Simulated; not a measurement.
# SiH$_{4}$O$_{3}$: molecular dynamics (part 1 of 3)

The run: molecular dynamics of SiH$_{4}$O$_{3}$. Method and program: RKS B3LYP-D4/6-31G*.

It belongs to a series of runs on one base structure; here: dynamics from the start.

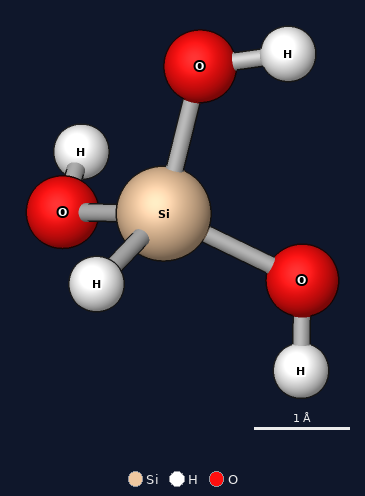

Figure 1. The input geometry (ball-and-stick view, seen at a tilt). Bond lengths as drawn: H–O 0.97 Å, H–Si 1.48 Å and O–Si 1.65 to 1.66 Å.

Input:
```yaml
crystal:
  periodic: [false, false, false]
  atoms:
    - { symbol: Si, position_ang: [-0.068897, -0.075786, 0.147992] }
    - { symbol: H, position_ang: [0.051011, 0.049307, 1.615343] }
    - { symbol: O, position_ang: [1.360648, 0.0839, -0.663903] }
    - { symbol: H, position_ang: [1.743423, -0.752559, -0.964036] }
    - { symbol: O, position_ang: [-1.075849, 1.15905, -0.279026] }
    - { symbol: H, position_ang: [-1.087649, 1.375092, -1.222904] }
    - { symbol: O, position_ang: [-0.611685, -1.586523, -0.27701] }
    - { symbol: H, position_ang: [-1.403804, -1.900981, 0.180345] }
basis:
  gaussian: { orbitals: "6-31G*" }
hamiltonian:
  xc: b3lyp
  dispersion: d4
md:
  timestep: 0.5
  n_steps: 150
  ensemble: nvt_nose_hoover
  temperature: 700.0
  initial_velocities: maxwell_boltzmann
  seed: 235347
  nose_hoover: { tau: 300.0, chain_length: 1 }
```

Machine: 1 thread of Arm Neoverse V2, 24 GiB of memory available, shared host.

Launch command:
```bash
dft run input.yaml --threads 1 --pin off --max-ram 2048MiB --backend cpu --events-out ev --progress --plain --runs-dir out
```

Output:
```
Engine: dft, aarch64-unknown-linux-gnu
Functional definition: B3LYP
  parameter a0 = 0.2
  parameter ax = 0.72
  parameter ac = 0.81
  exchange = (1 - a0 - ax)*slater_x + ax*b88_x + a0*exact_x
  correlation = (1 - ac)*vwn_rpa_c + ac*lyp_c
717 factors; integrals over basis functions are off by at most 5.0e-4 eV
mean field evaluation 1: about -14076.3493 eV, gradient 8.1e1 eV
mean field evaluation 2: about -14060.9924 eV, gradient 1.2e2 eV
mean field evaluation 4: about -14087.0852 eV, gradient 1.8e0 eV
mean field evaluation 8: about -14087.1042 eV, gradient 1.8e-2 eV
mean field -14087.10416914 eV, -517.6915296337 hartree, gradient 4.2e-5 eV, S^2 0.000000; 0 other end points of the search recorded, 0 dependent functions left out
the calculation of the forces begins
reference -14087.10438480 eV, -517.6915375591 hartree; 21, 21 occupied and 51, 51 virtual orbitals, 717 factors
md step     0: t =     0.00 fs  T =   700.0 K  F+E_penalty+E_count = -14087.31668883 eV  E_kin = 0.542892 eV  conserved = -14086.77379683 eV  (24 SCF iters)
these checks for a lower state are left out or cut short: starts, cluster_reference, orbital_swaps, neighbouring_geometries, increment
717 factors; integrals over basis functions are off by at most 4.8e-4 eV
mean field evaluation 16: about -14087.0736 eV, gradient 5.6e-3 eV
mean field -14087.08620420 eV, -517.6908694345 hartree, gradient 5.2e-6 eV, S^2 0.000000; 0 other end points of the search recorded, 0 dependent functions left out
the calculation of the forces begins
reference -14087.08642030 eV, -517.6908773758 hartree; 21, 21 occupied and 51, 51 virtual orbitals, 717 factors
md step     1: t =     0.50 fs  T =   677.4 K  F+E_penalty+E_count = -14087.29853702 eV  E_kin = 0.525390 eV  conserved = -14086.77314750 eV  (28 SCF iters, 3 dispersion substeps)
[... from here on the SCF iterations and repeated set-up lines of each step are left out, up to the last step ...]
md step     2: t =     1.00 fs  T =   619.5 K  F+E_penalty+E_count = -14087.25243764 eV  E_kin = 0.480463 eV  conserved = -14086.77197455 eV  (28 SCF iters, 3 dispersion substeps)
md step     3: t =     1.50 fs  T =   548.6 K  F+E_penalty+E_count = -14087.19625403 eV  E_kin = 0.425466 eV  conserved = -14086.77078902 eV  (28 SCF iters, 3 dispersion substeps)
md step     4: t =     2.00 fs  T =   488.2 K  F+E_penalty+E_count = -14087.14853306 eV  E_kin = 0.378596 eV  conserved = -14086.76993866 eV  (28 SCF iters, 3 dispersion substeps)
md step     5: t =     2.50 fs  T =   455.3 K  F+E_penalty+E_count = -14087.12274130 eV  E_kin = 0.353131 eV  conserved = -14086.76961317 eV  (28 SCF iters, 3 dispersion substeps)
md step     6: t =     3.00 fs  T =   456.6 K  F+E_penalty+E_count = -14087.12402292 eV  E_kin = 0.354146 eV  conserved = -14086.76988156 eV  (28 SCF iters, 3 dispersion substeps)
md step     7: t =     3.50 fs  T =   486.6 K  F+E_penalty+E_count = -14087.14805491 eV  E_kin = 0.377367 eV  conserved = -14086.77069499 eV  (28 SCF iters, 3 dispersion substeps)
md step     8: t =     4.00 fs  T =   528.8 K  F+E_penalty+E_count = -14087.18198337 eV  E_kin = 0.410147 eV  conserved = -14086.77184785 eV  (27 SCF iters, 3 dispersion substeps)
md step     9: t =     4.50 fs  T =   560.9 K  F+E_penalty+E_count = -14087.20795901 eV  E_kin = 0.435039 eV  conserved = -14086.77293581 eV  (28 SCF iters, 3 dispersion substeps)
md step    10: t =     5.00 fs  T =   562.6 K  F+E_penalty+E_count = -14087.20970602 eV  E_kin = 0.436325 eV  conserved = -14086.77340149 eV  (28 SCF iters, 3 dispersion substeps)
md step    11: t =     5.50 fs  T =   526.5 K  F+E_penalty+E_count = -14087.18107755 eV  E_kin = 0.408307 eV  conserved = -14086.77279636 eV  (28 SCF iters, 3 dispersion substeps)
md step    12: t =     6.00 fs  T =   465.6 K  F+E_penalty+E_count = -14087.13234703 eV  E_kin = 0.361125 eV  conserved = -14086.77125348 eV  (28 SCF iters, 3 dispersion substeps)
md step    13: t =     6.50 fs  T =   409.6 K  F+E_penalty+E_count = -14087.08740538 eV  E_kin = 0.317706 eV  conserved = -14086.76973634 eV  (27 SCF iters, 3 dispersion substeps)
md step    14: t =     7.00 fs  T =   386.4 K  F+E_penalty+E_count = -14087.06908260 eV  E_kin = 0.299705 eV  conserved = -14086.76941998 eV  (28 SCF iters, 3 dispersion substeps)
md step    15: t =     7.50 fs  T =   401.8 K  F+E_penalty+E_count = -14087.08207665 eV  E_kin = 0.311586 eV  conserved = -14086.77053996 eV  (29 SCF iters, 3 dispersion substeps)
md step    16: t =     8.00 fs  T =   435.1 K  F+E_penalty+E_count = -14087.10956372 eV  E_kin = 0.337478 eV  conserved = -14086.77214239 eV  (28 SCF iters, 3 dispersion substeps)
md step    17: t =     8.50 fs  T =   456.3 K  F+E_penalty+E_count = -14087.12690130 eV  E_kin = 0.353877 eV  conserved = -14086.77308992 eV  (25 SCF iters, 3 dispersion substeps)
md step    18: t =     9.00 fs  T =   445.7 K  F+E_penalty+E_count = -14087.11858684 eV  E_kin = 0.345691 eV  conserved = -14086.77297085 eV  (27 SCF iters, 3 dispersion substeps)
md step    19: t =     9.50 fs  T =   403.8 K  F+E_penalty+E_count = -14087.08518448 eV  E_kin = 0.313187 eV  conserved = -14086.77208242 eV  (28 SCF iters, 3 dispersion substeps)
md step    20: t =    10.00 fs  T =   346.4 K  F+E_penalty+E_count = -14087.03953778 eV  E_kin = 0.268673 eV  conserved = -14086.77095826 eV  (28 SCF iters, 3 dispersion substeps)
md step    21: t =    10.50 fs  T =   295.1 K  F+E_penalty+E_count = -14086.99878271 eV  E_kin = 0.228853 eV  conserved = -14086.77003211 eV  (29 SCF iters, 3 dispersion substeps)
md step    22: t =    11.00 fs  T =   268.1 K  F+E_penalty+E_count = -14086.97740385 eV  E_kin = 0.207963 eV  conserved = -14086.76955096 eV  (29 SCF iters, 3 dispersion substeps)
md step    23: t =    11.50 fs  T =   275.3 K  F+E_penalty+E_count = -14086.98303596 eV  E_kin = 0.213543 eV  conserved = -14086.76961250 eV  (24 SCF iters, 3 dispersion substeps)
md step    24: t =    12.00 fs  T =   315.4 K  F+E_penalty+E_count = -14087.01471554 eV  E_kin = 0.244636 eV  conserved = -14086.77020848 eV  (28 SCF iters, 3 dispersion substeps)
md step    25: t =    12.50 fs  T =   376.4 K  F+E_penalty+E_count = -14087.06301050 eV  E_kin = 0.291923 eV  conserved = -14086.77122945 eV  (27 SCF iters, 3 dispersion substeps)
md step    26: t =    13.00 fs  T =   438.0 K  F+E_penalty+E_count = -14087.11196455 eV  E_kin = 0.339696 eV  conserved = -14086.77242598 eV  (27 SCF iters, 3 dispersion substeps)
md step    27: t =    13.50 fs  T =   477.3 K  F+E_penalty+E_count = -14087.14334501 eV  E_kin = 0.370150 eV  conserved = -14086.77337135 eV  (27 SCF iters, 3 dispersion substeps)
md step    28: t =    14.00 fs  T =   477.3 K  F+E_penalty+E_count = -14087.14351713 eV  E_kin = 0.370183 eV  conserved = -14086.77353070 eV  (28 SCF iters, 3 dispersion substeps)
md step    29: t =    14.50 fs  T =   437.3 K  F+E_penalty+E_count = -14087.11149283 eV  E_kin = 0.339134 eV  conserved = -14086.77257458 eV  (27 SCF iters, 3 dispersion substeps)
md step    30: t =    15.00 fs  T =   377.3 K  F+E_penalty+E_count = -14087.06321111 eV  E_kin = 0.292586 eV  conserved = -14086.77085956 eV  (28 SCF iters, 3 dispersion substeps)
md step    31: t =    15.50 fs  T =   330.2 K  F+E_penalty+E_count = -14087.02533254 eV  E_kin = 0.256068 eV  conserved = -14086.76951583 eV  (28 SCF iters, 3 dispersion substeps)
md step    32: t =    16.00 fs  T =   320.9 K  F+E_penalty+E_count = -14087.01823460 eV  E_kin = 0.248913 eV  conserved = -14086.76958844 eV  (29 SCF iters, 3 dispersion substeps)
md step    33: t =    16.50 fs  T =   348.4 K  F+E_penalty+E_count = -14087.04090099 eV  E_kin = 0.270227 eV  conserved = -14086.77095769 eV  (28 SCF iters, 3 dispersion substeps)
md step    34: t =    17.00 fs  T =   387.4 K  F+E_penalty+E_count = -14087.07262498 eV  E_kin = 0.300447 eV  conserved = -14086.77248215 eV  (28 SCF iters, 3 dispersion substeps)
md step    35: t =    17.50 fs  T =   408.4 K  F+E_penalty+E_count = -14087.08956501 eV  E_kin = 0.316727 eV  conserved = -14086.77316390 eV  (28 SCF iters, 3 dispersion substeps)
md step    36: t =    18.00 fs  T =   396.4 K  F+E_penalty+E_count = -14087.07994006 eV  E_kin = 0.307455 eV  conserved = -14086.77283421 eV  (25 SCF iters, 3 dispersion substeps)
md step    37: t =    18.50 fs  T =   355.8 K  F+E_penalty+E_count = -14087.04745299 eV  E_kin = 0.275908 eV  conserved = -14086.77191571 eV  (28 SCF iters, 3 dispersion substeps)
md step    38: t =    19.00 fs  T =   302.9 K  F+E_penalty+E_count = -14087.00548428 eV  E_kin = 0.234948 eV  conserved = -14086.77092781 eV  (29 SCF iters, 3 dispersion substeps)
md step    39: t =    19.50 fs  T =   257.0 K  F+E_penalty+E_count = -14086.96914525 eV  E_kin = 0.199329 eV  conserved = -14086.77022505 eV  (29 SCF iters, 3 dispersion substeps)
md step    40: t =    20.00 fs  T =   232.0 K  F+E_penalty+E_count = -14086.94945569 eV  E_kin = 0.179907 eV  conserved = -14086.76997409 eV  (29 SCF iters, 3 dispersion substeps)
md step    41: t =    20.50 fs  T =   232.9 K  F+E_penalty+E_count = -14086.95039240 eV  E_kin = 0.180620 eV  conserved = -14086.77021409 eV  (28 SCF iters, 3 dispersion substeps)
md step    42: t =    21.00 fs  T =   254.9 K  F+E_penalty+E_count = -14086.96810719 eV  E_kin = 0.197668 eV  conserved = -14086.77089845 eV  (28 SCF iters, 3 dispersion substeps)
md step    43: t =    21.50 fs  T =   284.1 K  F+E_penalty+E_count = -14086.99176385 eV  E_kin = 0.220366 eV  conserved = -14086.77187759 eV  (28 SCF iters, 3 dispersion substeps)
md step    44: t =    22.00 fs  T =   301.5 K  F+E_penalty+E_count = -14087.00618491 eV  E_kin = 0.233839 eV  conserved = -14086.77284830 eV  (28 SCF iters, 3 dispersion substeps)
md step    45: t =    22.50 fs  T =   289.0 K  F+E_penalty+E_count = -14086.99693541 eV  E_kin = 0.224124 eV  conserved = -14086.77333709 eV  (28 SCF iters, 3 dispersion substeps)
md step    46: t =    23.00 fs  T =   239.1 K  F+E_penalty+E_count = -14086.95776093 eV  E_kin = 0.185450 eV  conserved = -14086.77285862 eV  (28 SCF iters, 3 dispersion substeps)
md step    47: t =    23.50 fs  T =   163.5 K  F+E_penalty+E_count = -14086.89757860 eV  E_kin = 0.126799 eV  conserved = -14086.77134412 eV  (27 SCF iters, 3 dispersion substeps)
md step    48: t =    24.00 fs  T =    92.3 K  F+E_penalty+E_count = -14086.84060309 eV  E_kin = 0.071621 eV  conserved = -14086.76955809 eV  (29 SCF iters, 3 dispersion substeps)
md step    49: t =    24.50 fs  T =    59.4 K  F+E_penalty+E_count = -14086.81423398 eV  E_kin = 0.046034 eV  conserved = -14086.76878309 eV  (23 SCF iters, 3 dispersion substeps)
md step    50: t =    25.00 fs  T =    78.8 K  F+E_penalty+E_count = -14086.83016401 eV  E_kin = 0.061107 eV  conserved = -14086.76964624 eV  (23 SCF iters, 3 dispersion substeps)
md step    51: t =    25.50 fs  T =   134.8 K  F+E_penalty+E_count = -14086.87538470 eV  E_kin = 0.104557 eV  conserved = -14086.77142816 eV  (29 SCF iters, 3 dispersion substeps)
md step    52: t =    26.00 fs  T =   193.8 K  F+E_penalty+E_count = -14086.92252536 eV  E_kin = 0.150303 eV  conserved = -14086.77283976 eV  (27 SCF iters, 3 dispersion substeps)
md step    53: t =    26.50 fs  T =   227.4 K  F+E_penalty+E_count = -14086.94888939 eV  E_kin = 0.176351 eV  conserved = -14086.77317858 eV  (28 SCF iters, 3 dispersion substeps)
md step    54: t =    27.00 fs  T =   226.6 K  F+E_penalty+E_count = -14086.94767769 eV  E_kin = 0.175760 eV  conserved = -14086.77258231 eV  (28 SCF iters, 3 dispersion substeps)
md step    55: t =    27.50 fs  T =   201.0 K  F+E_penalty+E_count = -14086.92680974 eV  E_kin = 0.155921 eV  conserved = -14086.77157783 eV  (24 SCF iters, 3 dispersion substeps)
md step    56: t =    28.00 fs  T =   169.3 K  F+E_penalty+E_count = -14086.90126007 eV  E_kin = 0.131321 eV  conserved = -14086.77064951 eV  (28 SCF iters, 3 dispersion substeps)
md step    57: t =    28.50 fs  T =   149.7 K  F+E_penalty+E_count = -14086.88542888 eV  E_kin = 0.116072 eV  conserved = -14086.77008631 eV  (28 SCF iters, 3 dispersion substeps)
md step    58: t =    29.00 fs  T =   153.5 K  F+E_penalty+E_count = -14086.88827611 eV  E_kin = 0.119019 eV  conserved = -14086.77000472 eV  (24 SCF iters, 3 dispersion substeps)
md step    59: t =    29.50 fs  T =   182.5 K  F+E_penalty+E_count = -14086.91120125 eV  E_kin = 0.141563 eV  conserved = -14086.77040719 eV  (24 SCF iters, 3 dispersion substeps)
md step    60: t =    30.00 fs  T =   228.9 K  F+E_penalty+E_count = -14086.94792862 eV  E_kin = 0.177520 eV  conserved = -14086.77120358 eV  (29 SCF iters, 3 dispersion substeps)
md step    61: t =    30.50 fs  T =   276.9 K  F+E_penalty+E_count = -14086.98608167 eV  E_kin = 0.214725 eV  conserved = -14086.77218559 eV  (27 SCF iters, 3 dispersion substeps)
md step    62: t =    31.00 fs  T =   307.7 K  F+E_penalty+E_count = -14087.01077529 eV  E_kin = 0.238661 eV  conserved = -14086.77298248 eV  (28 SCF iters, 3 dispersion substeps)
md step    63: t =    31.50 fs  T =   307.5 K  F+E_penalty+E_count = -14087.01065901 eV  E_kin = 0.238467 eV  conserved = -14086.77310203 eV  (28 SCF iters, 3 dispersion substeps)
md step    64: t =    32.00 fs  T =   276.1 K  F+E_penalty+E_count = -14086.98539451 eV  E_kin = 0.214143 eV  conserved = -14086.77220165 eV  (28 SCF iters, 3 dispersion substeps)
md step    65: t =    32.50 fs  T =   232.9 K  F+E_penalty+E_count = -14086.95018892 eV  E_kin = 0.180611 eV  conserved = -14086.77056470 eV  (27 SCF iters, 3 dispersion substeps)
md step    66: t =    33.00 fs  T =   209.4 K  F+E_penalty+E_count = -14086.93062819 eV  E_kin = 0.162378 eV  conserved = -14086.76926910 eV  (28 SCF iters, 3 dispersion substeps)
md step    67: t =    33.50 fs  T =   229.5 K  F+E_penalty+E_count = -14086.94631967 eV  E_kin = 0.177954 eV  conserved = -14086.76941692 eV  (24 SCF iters, 3 dispersion substeps)
md step    68: t =    34.00 fs  T =   290.2 K  F+E_penalty+E_count = -14086.99493657 eV  E_kin = 0.225045 eV  conserved = -14086.77098146 eV  (29 SCF iters, 3 dispersion substeps)
md step    69: t =    34.50 fs  T =   362.3 K  F+E_penalty+E_count = -14087.05264940 eV  E_kin = 0.280995 eV  conserved = -14086.77279465 eV  (28 SCF iters, 3 dispersion substeps)
md step    70: t =    35.00 fs  T =   410.8 K  F+E_penalty+E_count = -14087.09108831 eV  E_kin = 0.318572 eV  conserved = -14086.77371606 eV  (28 SCF iters, 3 dispersion substeps)
md step    71: t =    35.50 fs  T =   415.7 K  F+E_penalty+E_count = -14087.09460917 eV  E_kin = 0.322416 eV  conserved = -14086.77345814 eV  (28 SCF iters, 3 dispersion substeps)
md step    72: t =    36.00 fs  T =   379.7 K  F+E_penalty+E_count = -14087.06554355 eV  E_kin = 0.294446 eV  conserved = -14086.77242503 eV  (28 SCF iters, 3 dispersion substeps)
md step    73: t =    36.50 fs  T =   321.0 K  F+E_penalty+E_count = -14087.01878252 eV  E_kin = 0.248973 eV  conserved = -14086.77119385 eV  (25 SCF iters, 3 dispersion substeps)
md step    74: t =    37.00 fs  T =   263.4 K  F+E_penalty+E_count = -14086.97303405 eV  E_kin = 0.204266 eV  conserved = -14086.77019959 eV  (29 SCF iters, 3 dispersion substeps)
md step    75: t =    37.50 fs  T =   226.4 K  F+E_penalty+E_count = -14086.94379113 eV  E_kin = 0.175588 eV  conserved = -14086.76967559 eV  (23 SCF iters, 3 dispersion substeps)
md step    76: t =    38.00 fs  T =   220.7 K  F+E_penalty+E_count = -14086.93932503 eV  E_kin = 0.171133 eV  conserved = -14086.76970223 eV  (23 SCF iters, 3 dispersion substeps)
md step    77: t =    38.50 fs  T =   245.6 K  F+E_penalty+E_count = -14086.95921402 eV  E_kin = 0.190512 eV  conserved = -14086.77025189 eV  (29 SCF iters, 3 dispersion substeps)
md step    78: t =    39.00 fs  T =   290.4 K  F+E_penalty+E_count = -14086.99480371 eV  E_kin = 0.225211 eV  conserved = -14086.77118968 eV  (29 SCF iters, 3 dispersion substeps)
md step    79: t =    39.50 fs  T =   336.5 K  F+E_penalty+E_count = -14087.03156045 eV  E_kin = 0.260974 eV  conserved = -14086.77223829 eV  (28 SCF iters, 3 dispersion substeps)
md step    80: t =    40.00 fs  T =   364.2 K  F+E_penalty+E_count = -14087.05373409 eV  E_kin = 0.282491 eV  conserved = -14086.77295794 eV  (28 SCF iters, 3 dispersion substeps)
md step    81: t =    40.50 fs  T =   361.4 K  F+E_penalty+E_count = -14087.05134872 eV  E_kin = 0.280272 eV  conserved = -14086.77285720 eV  (28 SCF iters, 3 dispersion substeps)
md step    82: t =    41.00 fs  T =   332.1 K  F+E_penalty+E_count = -14087.02745668 eV  E_kin = 0.257556 eV  conserved = -14086.77174453 eV  (27 SCF iters, 3 dispersion substeps)
md step    83: t =    41.50 fs  T =   299.1 K  F+E_penalty+E_count = -14087.00024325 eV  E_kin = 0.231983 eV  conserved = -14086.77016327 eV  (29 SCF iters, 3 dispersion substeps)
md step    84: t =    42.00 fs  T =   292.4 K  F+E_penalty+E_count = -14086.99412483 eV  E_kin = 0.226793 eV  conserved = -14086.76929000 eV  (28 SCF iters, 3 dispersion substeps)
md step    85: t =    42.50 fs  T =   327.9 K  F+E_penalty+E_count = -14087.02224774 eV  E_kin = 0.254327 eV  conserved = -14086.76993804 eV  (29 SCF iters, 3 dispersion substeps)
md step    86: t =    43.00 fs  T =   393.6 K  F+E_penalty+E_count = -14087.07485188 eV  E_kin = 0.305287 eV  conserved = -14086.77165196 eV  (28 SCF iters, 3 dispersion substeps)
```

Run time: the B3LYP-D4/6-31G* dynamics run behind this (8 atoms in its input) needed 5.9 min of wall time on one thread of Arm Neoverse V2. The machine was shared with other jobs. The program was a development build.
